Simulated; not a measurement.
# NaH (model cell, started as NiAs type): vibrational entropy S against temperature, fitted and tested on a withheld row

System: NaH (model cell, started as NiAs type), 2 Na and 2 H in the cell, space group P6_3/mmc. Cell as run: a = 3.345, b = 3.345, c = 5.886 Å, angles 90.0, 90.0, 120.0°, 4 atoms. From the study “Lattice dynamics of NaH (model cell, started as NiAs type)”.

Method: DFT PBE, scalar-relativistic, plane waves, PAW; PAW set soft_1. Settings shared by all rows: cutoff 420 eV, 9×9×4 k-mesh, 3×3×2 q-mesh, fixed occupations, PAW set soft 1. The program's warnings: phonon interpolation lacks quadrupole term. Without the field, the optical modes at Γ span 67 to 884 cm⁻¹. With the macroscopic field of the longitudinal modes the top of the zone-centre spectrum lies at 893 cm⁻¹, against 884 cm⁻¹ without it. The starting cell was built on a prototype and not taken from a measurement, so the phase need not exist. These are harmonic frequencies at zero temperature: anharmonic shifts, linewidths and thermal expansion are left out.

Harmonic thermodynamic functions per atom, from the density of states. Interpolated from a 3×3×2 q mesh.

Results; the value marked ? is withheld:

```
temperature (K)  vibrational entropy S (J/mol-atom/K)
              0                                  0.00
             50                                  1.82
            100                                  6.37
            200                                 14.13
            300                                     ?
            400                                 25.84
            500                                 30.45
            600                                 34.44
            700                                 37.93
            800                                 41.02
            900                                 43.79
           1000                                 46.30
```

Q: Fit the rows given and predict the vibrational entropy S at temperature = 300 K.

**Law.** At high temperature the harmonic entropy is S = 3R [ln(T/θ₀) + 1] + b/T², with kθ₀ the geometric mean of ħω, so S − 3R ln T is a straight line in 1/T² (3R = 24.943 J/(mol K), T in K). Only rows from 300 K up are used. In symbols, S − 3R ln T = c0 + c1 (10⁴/T²), with vibrational entropy S in J/mol-atom/K.

**Fit.** Least squares on 7 rows: the means are 0.026951 for 10⁴/T² and -125.196 for S − 3R ln T; the sums about the means are Sxx = 0.00210642 and Sxy = 0.0962571. So c1 = Sxy/Sxx = 45.697 and c0 = -125.196 − c1 × 0.026951 = -126.428.

```
temperature (K)    10⁴/T²  S − 3R ln T  computed     fit  computed − fit
            400    0.0625    -123.6075     25.84  25.876          -0.036
            500      0.04    -124.5635     30.45  30.413           0.037
            600  0.027778    -125.1212     34.44  34.403           0.037
            700  0.020408    -125.4762     37.93  37.911           0.019
            800  0.015625    -125.7169     41.02  41.023          -0.003
            900  0.012346    -125.8849     43.79  43.811          -0.021
           1000      0.01    -126.0029     46.30  46.332          -0.032
```

The intercept is 3R (1 − ln θ₀), so θ₀ = exp(1 − c0/3R) = 432 K, or 300 cm⁻¹.

**Prediction.** At temperature = 300 K, 10⁴/T² = 0.11111, the fit gives S − 3R ln T = -121.3506, so the law predicts 20.921 J/mol-atom/K. The computed value is 20.46 J/mol-atom/K, 0.461 below the prediction (2.2 % of it). The row lies beyond the fitted rows, so this is an extrapolation.

So the prediction fails: the law follows the fitted rows but not this one.

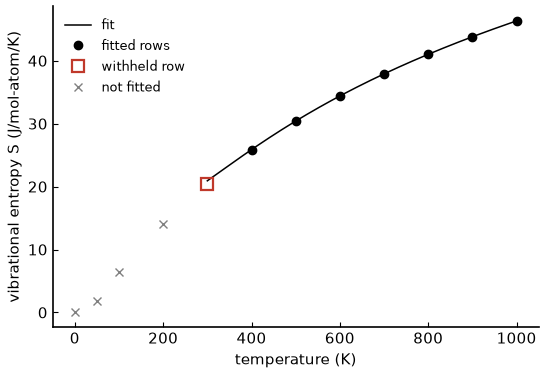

The rows, the fitted law and the withheld row.

Cost of the run (DFPT phonons, PBE, NaH, 4 atoms, k-mesh 9×9×4, cutoff 420 eV, q-mesh 3×3×2): 51 s of wall time on 4 threads of Arm Neoverse V1, shared host.

[Logs are printed without paths, hosts, clocks, repeated set-up lines and the standing remarks that a program may print on its own settings, such as how far it seeks lower states.]

[Hosts, paths, dates, database ids (printed as entryN), source tags and the programs' standing remarks are cut or masked in the printed files.]
